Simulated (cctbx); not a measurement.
# Bonding in the diffraction of AgI

AgI, hexagonal, space group P6₃mc (No. 186); a = 4.698 Å and c = 7.681 Å. Static structure factors of the conventional cell, from a density by PBE in GPAW (a 450 eV cutoff and 5 × 5 × 3 k-points), are set against those of free spherical atoms at the same places. The cell and the atoms were relaxed with PBE first.

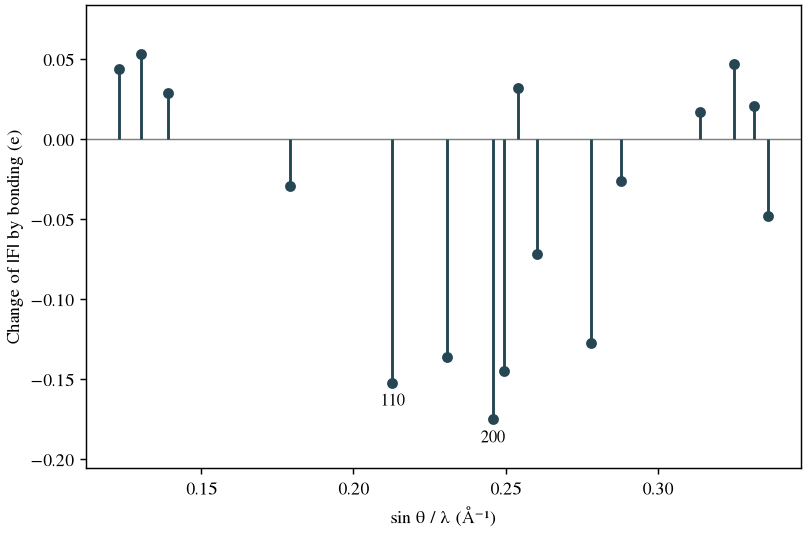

Among the reflections shown the largest change is on 200: |F| goes from 74.96 to 74.79 e, a change of −0.2 %.

| reflection | d (Å) | free atoms (e) | crystal (e) | change (e) |
| --- | --- | --- | --- | --- |
| 100 | 4.069 | 90.32 | 90.36 | 0.044 |
| 002 | 3.841 | 125.90 | 125.95 | 0.053 |
| 101 | 3.596 | 59.37 | 59.40 | 0.029 |
| 102 | 2.793 | 58.52 | 58.49 | −0.029 |
| 110 | 2.349 | 157.73 | 157.58 | −0.152 |
| 103 | 2.167 | 123.21 | 123.07 | −0.136 |
| 200 | 2.034 | 74.96 | 74.79 | −0.175 |
| 112 | 2.004 | 105.00 | 104.85 | −0.145 |

Whether AgI takes this structure at room conditions isn't tested here.

Values given without a source come from calculations.

Measured cost of this study's runs, whether or not they are used above (AgI), on shared hosts:

| program | run | level | atoms | k-mesh | cutoff | hardware | wall time |
| --- | --- | --- | --- | --- | --- | --- | --- |
| GPAW | SCF and density | PBE | 4 | 5×5×3 | 450 eV | 4 MPI ranks of Arm Neoverse N1 | 14 s |
| cctbx | structure factors | – | – | – | – | 1 thread of Arm Neoverse N1 | 0.41 s |

Each time is that of one step. Some steps read the files of earlier runs, which need not all be listed here.
